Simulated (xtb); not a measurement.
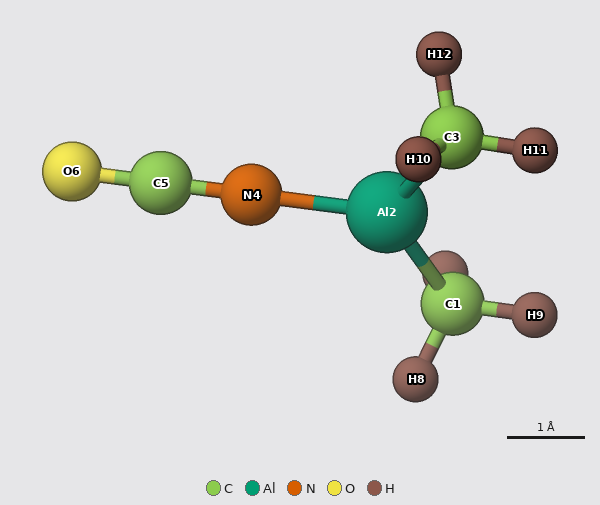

The input geometry (ball-and-stick view, seen at a tilt; atoms are numbered from 1 in the order of the input). Sticks mark near contacts.

# Geometry relaxation of C₃H₆AlNO (part 1 of 4)

C₃H₆AlNO, computed with GFN1-xTB (xtb 6.7.1).

The geometry comes from this level: PBE0-D4/def2-TZVP.

Output
```
* xtb version 6.7.1
   ID    Z sym.   atoms
    1    6 C      1, 3, 5
    2   13 Al     2
    3    7 N      4
    4    8 O      6
    5    1 H      7-12

           -------------------------------------------------
          |                Calculation Setup                |
           -------------------------------------------------

          program call               : xtb input.xyz --ohess vtight -I detailed.inp --gfn 1
          coordinate file            : input.xyz
          omp threads                :                     1

           -------------------------------------------------
          |                 G F N 1 - x T B                 |
           -------------------------------------------------

      * Hamiltonian:
        H0-scaling (s, p, d)           1.850000    2.250000    2.000000
        zeta-weighting                 0.000000
      * Dispersion:
        s8                             2.400000
        a1                             0.630000
        a2                             5.000000
        s9                             0.000000
      * Repulsion:
        kExp                           1.500000
        rExp                           1.000000
      * Coulomb:
        alpha                          2.000000
        third order                    atomic
        anisotropic                    false
      * Halogen bond correction:
        rad-scale                      1.300000
        damping                        0.440000

          ...................................................
          :                      SETUP                      :
          :.................................................:
          :  # basis functions                  42          :
          :  # atomic orbitals                  41          :
          :  # shells                           25          :
          :  # electrons                        32          :
          :  # halogen bonds                     0          :
          :  max. iterations                   250          :
          :  Hamiltonian                  GFN1-xTB          :
          :  restarted?                      false          :
          :  GBSA solvation                  false          :
          :  PC potential                    false          :
          :  electronic temp.          300.0000000     K    :
          :  accuracy                    1.0000000          :
          :  -> integral cutoff          0.2500000E+02      :
          :  -> integral neglect         0.1000000E-07      :
          :  -> SCF convergence          0.1000000E-05 Eh   :
          :  -> wf. convergence          0.2000000E-04 e    :
          :  Broyden damping             0.4000000          :
          :  net charge                          0          :
          :  unpaired electrons                  0          :
          ...................................................

 iter      E             dE          RMSdq      gap      omega  full diag
   1    -18.9378904 -0.189379E+02  0.820E+00    4.84       0.0  T
   2    -19.0106387 -0.727483E-01  0.489E+00    5.24       1.0  T
   3    -19.0054991  0.513965E-02  0.178E+00    5.22       1.0  T
   4    -19.0170163 -0.115172E-01  0.183E-01    5.26       1.0  T
   5    -19.0172545 -0.238223E-03  0.733E-02    5.25       1.0  T
   6    -19.0172738 -0.193488E-04  0.101E-02    5.25       2.8  T
   7    -19.0172751 -0.125981E-05  0.514E-04    5.25      56.1  T
   8    -19.0172751 -0.705953E-09  0.260E-04    5.25     110.9  T
   9    -19.0172751 -0.298076E-09  0.648E-05    5.25     445.4  T
  10    -19.0172751 -0.419220E-11  0.113E-05    5.25    2547.7  T

   *** convergence criteria satisfied after 10 iterations ***

         #    Occupation            Energy/Eh            Energy/eV
      -------------------------------------------------------------
         1        2.0000           -0.7971704             -21.6921
       ...           ...                  ...                  ...
        10        2.0000           -0.5276519             -14.3581
        11        2.0000           -0.5249511             -14.2846
        12        2.0000           -0.5238873             -14.2557
        13        2.0000           -0.4895247             -13.3206
        14        2.0000           -0.4533952             -12.3375
        15        2.0000           -0.4496596             -12.2359
        16        2.0000           -0.4228917             -11.5075 (HOMO)
        17                         -0.2299682              -6.2578 (LUMO)
        18                         -0.1954374              -5.3181
        19                         -0.1832345              -4.9861
        20                         -0.1392679              -3.7897
        21                         -0.1305866              -3.5534
       ...                                ...                  ...
        41                          1.5082423              41.0414
      -------------------------------------------------------------
                  HL-Gap            0.1929235 Eh            5.2497 eV
             Fermi-level           -0.3264300 Eh           -8.8826 eV

 SCC (total)                   0 d,  0 h,  0 min,  0.008 sec
 SCC setup                      ...        0 min,  0.000 sec (  0.982%)
 Dispersion                     ...        0 min,  0.000 sec (  0.458%)
 classical contributions        ...        0 min,  0.000 sec (  0.219%)
 integral evaluation            ...        0 min,  0.002 sec ( 24.190%)
 iterations                     ...        0 min,  0.002 sec ( 26.178%)
 molecular gradient             ...        0 min,  0.004 sec ( 46.520%)
 printout                       ...        0 min,  0.000 sec (  1.358%)

         :::::::::::::::::::::::::::::::::::::::::::::::::::::
         ::                     SUMMARY                     ::
         :::::::::::::::::::::::::::::::::::::::::::::::::::::
         :: total energy             -18.772204482084 Eh    ::
         :: gradient norm              0.032258450590 Eh/a0 ::
         :: HOMO-LUMO gap              5.249715708712 eV    ::
         ::.................................................::
         :: SCC energy               -19.017275108818 Eh    ::
         :: -> electrostatic           0.064431805838 Eh    ::
         :: repulsion energy           0.248720558965 Eh    ::
         :: dispersion energy         -0.003649932230 Eh    ::
         :: halogen bond corr.         0.000000000000 Eh    ::
         :: add. restraining           0.000000000000 Eh    ::
         :: total charge               0.000000000000 e     ::
         :::::::::::::::::::::::::::::::::::::::::::::::::::::

      -----------------------------------------------------------
     |                   =====================                   |
     |                        A N C O P T                        |
     |                   =====================                   |
     |               Approximate Normal Coordinate               |
     |                Rational Function Optimizer                |
      -----------------------------------------------------------
      -----------------------------------------------------------
     |                   =====================                   |
     |                        A N C O P T                        |
     |                   =====================                   |
     |               Approximate Normal Coordinate               |
     |                Rational Function Optimizer                |
      -----------------------------------------------------------

          ...................................................
          :                      SETUP                      :
          :.................................................:
          :   optimization level         verytight          :
          :   max. optcycles                   240          :
          :   ANC micro-cycles                  20          :
          :   degrees of freedom                30          :
          :.................................................:
          :   RF solver                   davidson          :
          :   write xtbopt.log                true          :
          :   linear?                        false          :
          :   energy convergence         0.1000000E-06 Eh   :
          :   grad. convergence          0.2000000E-03 Eh/α :
          :   maxmium RF displ.          1.0000000          :
          :   Hlow (freq-cutoff)         0.1000000E-01      :
          :   Hmax (freq-cutoff)         5.0000000          :
          :   S6 in model hess.         20.0000000          :
          ...................................................

generating ANC from exact Hessian ...
Using Lindh-Hessian (1995)
 Shifting diagonal of input Hessian by    9.8261588105079782E-003
 Lowest  eigenvalues of input Hessian
    0.000000    0.000000    0.000000    0.000000    0.000000    0.000000
    0.010000    0.010176    0.013087    0.013142    0.013528    0.014002
    0.023191    0.036491    0.038392    0.038973    0.051532    0.052247
 Highest eigenvalues
    1.040281    1.063070    1.068580    1.151390    1.398835    3.087067

........................................................................
.............................. CYCLE    1 ..............................
........................................................................

 iter      E             dE          RMSdq      gap      omega  full diag
   1    -19.0172751 -0.190173E+02  0.186E-06    5.25       0.0  T
   2    -19.0172751  0.710543E-14  0.741E-07    5.25   38958.8  T
   3    -19.0172751 -0.248690E-13  0.146E-07    5.25  100000.0  T
     SCC iter.                  ...        0 min,  0.001 sec
     gradient                   ...        0 min,  0.004 sec
 * total energy  :   -18.7722045 Eh     change       -0.1453060E-11 Eh
   gradient norm :     0.0322588 Eh/α   predicted     0.0000000E+00 (-100.00%)
   displ. norm   :     0.1787660 α      lambda       -0.2107689E-02
   maximum displ.:     0.1248207 α      in ANC's #9, #6, #11, ...

........................................................................
.............................. CYCLE    2 ..............................
........................................................................

 iter      E             dE          RMSdq      gap      omega  full diag
   1    -19.0154287 -0.190154E+02  0.910E-02    5.08       0.0  T
   2    -19.0154650 -0.362876E-04  0.353E-02    5.09       1.0  T
   3    -19.0154662 -0.117230E-05  0.155E-02    5.08       1.9  T
   4    -19.0154662 -0.183104E-07  0.289E-03    5.08      10.0  T
   5    -19.0154662 -0.301634E-07  0.328E-04    5.08      87.9  T
   6    -19.0154662 -0.356518E-09  0.134E-04    5.08     215.7  T
   7    -19.0154662 -0.189427E-09  0.602E-06    5.08    4796.1  T
     SCC iter.                  ...        0 min,  0.001 sec
     gradient                   ...        0 min,  0.004 sec
 * total energy  :   -18.7737777 Eh     change       -0.1573256E-02 Eh
   gradient norm :     0.0178611 Eh/α   predicted    -0.1087521E-02 ( -30.87%)
   displ. norm   :     0.1855888 α      lambda       -0.1231362E-02
   maximum displ.:     0.1337607 α      in ANC's #6, #9, #11, ...

........................................................................
.............................. CYCLE    3 ..............................
........................................................................

 iter      E             dE          RMSdq      gap      omega  full diag
   1    -19.0122232 -0.190122E+02  0.997E-02    4.88       0.0  T
   2    -19.0122712 -0.479489E-04  0.398E-02    4.88       1.0  T
   3    -19.0122728 -0.165548E-05  0.180E-02    4.87       1.6  T
   4    -19.0122729 -0.490195E-07  0.377E-03    4.87       7.6  T
   5    -19.0122729 -0.462495E-07  0.111E-03    4.87      25.9  T
   6    -19.0122729 -0.109953E-07  0.293E-04    4.87      98.5  T
   7    -19.0122729 -0.288594E-09  0.928E-05    4.87     311.2  T
   8    -19.0122729 -0.866542E-10  0.271E-06    4.87   10659.7  T
     SCC iter.                  ...        0 min,  0.001 sec
     gradient                   ...        0 min,  0.004 sec
 * total energy  :   -18.7745065 Eh     change       -0.7287500E-03 Eh
   gradient norm :     0.0052765 Eh/α   predicted    -0.6368855E-03 ( -12.61%)
   displ. norm   :     0.0769786 α      lambda       -0.1323287E-03
   maximum displ.:     0.0699910 α      in ANC's #6, #11, #19, ...

........................................................................
.............................. CYCLE    4 ..............................
........................................................................

 iter      E             dE          RMSdq      gap      omega  full diag
   1    -19.0117742 -0.190118E+02  0.274E-02    4.83       0.0  T
   2    -19.0117788 -0.452394E-05  0.113E-02    4.82       2.6  T
   3    -19.0117789 -0.181154E-06  0.513E-03    4.82       5.6  T
   4    -19.0117789 -0.632616E-08  0.112E-03    4.82      25.7  T
   5    -19.0117789 -0.469604E-08  0.311E-04    4.82      93.0  T
   6    -19.0117789 -0.732342E-09  0.114E-04    4.82     252.2  T
   7    -19.0117789 -0.357723E-10  0.150E-05    4.82    1924.7  T
     SCC iter.                  ...        0 min,  0.001 sec
     gradient                   ...        0 min,  0.005 sec
 * total energy  :   -18.7745947 Eh     change       -0.8821980E-04 Eh
   gradient norm :     0.0022956 Eh/α   predicted    -0.6655580E-04 ( -24.56%)
   displ. norm   :     0.1726781 α      lambda       -0.1799084E-03
   maximum displ.:     0.1343860 α      in ANC's #6, #1, #2, ...

........................................................................
.............................. CYCLE    5 ..............................
........................................................................

 iter      E             dE          RMSdq      gap      omega  full diag
   1    -19.0096734 -0.190097E+02  0.410E-02    4.77       0.0  T
   2    -19.0096871 -0.136580E-04  0.185E-02    4.76       1.6  T
   3    -19.0096882 -0.109441E-05  0.942E-03    4.76       3.1  T
   4    -19.0096884 -0.225702E-06  0.349E-03    4.75       8.3  T
   5    -19.0096884 -0.265321E-07  0.882E-04    4.75      32.7  T
   6    -19.0096884 -0.682036E-08  0.250E-04    4.76     115.5  T
   7    -19.0096884 -0.247422E-09  0.785E-05    4.76     367.8  T
   8    -19.0096884 -0.209184E-10  0.400E-06    4.76    7222.6  T
     SCC iter.                  ...        0 min,  0.001 sec
     gradient                   ...        0 min,  0.004 sec
 * total energy  :   -18.7741911 Eh     change        0.4035743E-03 Eh
   gradient norm :     0.0110139 Eh/α   predicted    -0.9263694E-04 (-122.95%)
   displ. norm   :     0.0942314 α      lambda       -0.9037395E-03
   maximum displ.:     0.0784560 α      in ANC's #1, #2, #6, ...

........................................................................
.............................. CYCLE    6 ..............................
........................................................................

 iter      E             dE          RMSdq      gap      omega  full diag
   1    -19.0118578 -0.190119E+02  0.260E-02    4.79       0.0  T
   2    -19.0118629 -0.507506E-05  0.129E-02    4.80       2.2  T
   3    -19.0118639 -0.104236E-05  0.611E-03    4.80       4.7  T
   4    -19.0118640 -0.638841E-07  0.196E-03    4.80      14.7  T
   5    -19.0118640 -0.605543E-08  0.398E-04    4.80      72.6  T
   6    -19.0118640 -0.131976E-08  0.982E-05    4.80     294.1  T
   7    -19.0118640 -0.414069E-10  0.309E-05    4.80     933.3  T
     SCC iter.                  ...        0 min,  0.001 sec
     gradient                   ...        0 min,  0.004 sec
 * total energy  :   -18.7746506 Eh     change       -0.4594571E-03 Eh
   gradient norm :     0.0021542 Eh/α   predicted    -0.4558817E-03 (  -0.78%)
   displ. norm   :     0.0210376 α      lambda       -0.1675888E-04
   maximum displ.:     0.0179169 α      in ANC's #6, #11, #9, ...

........................................................................
.............................. CYCLE    7 ..............................
........................................................................

 iter      E             dE          RMSdq      gap      omega  full diag
   1    -19.0120311 -0.190120E+02  0.583E-03    4.82       0.0  T
   2    -19.0120311 -0.758333E-07  0.292E-03    4.82       9.9  T
   3    -19.0120311  0.137156E-09  0.150E-03    4.82      19.3  T
   4    -19.0120311 -0.957677E-08  0.365E-04    4.82      79.1  T
   5    -19.0120311 -0.649983E-09  0.453E-05    4.82     637.2  T
   6    -19.0120311 -0.223892E-10  0.619E-06    4.82    4664.9  T
     SCC iter.                  ...        0 min,  0.001 sec
     gradient                   ...        0 min,  0.003 sec
 * total energy  :   -18.7746643 Eh     change       -0.1374969E-04 Eh
   gradient norm :     0.0011526 Eh/α   predicted    -0.8384806E-05 ( -39.02%)
   displ. norm   :     0.0606938 α      lambda       -0.1817691E-04
   maximum displ.:     0.0553832 α      in ANC's #6, #9, #11, ...

........................................................................
.............................. CYCLE    8 ..............................
........................................................................
```

The xtb run behind this (12 atoms in its input) took 0.73 s of wall time on one thread of Intel Xeon 6975P-C (Granite Rapids). Command: `xtb input.xyz --ohess vtight -I detailed.inp --gfn 1 > input.out 2> xtb.err`. The host was shared with other jobs.
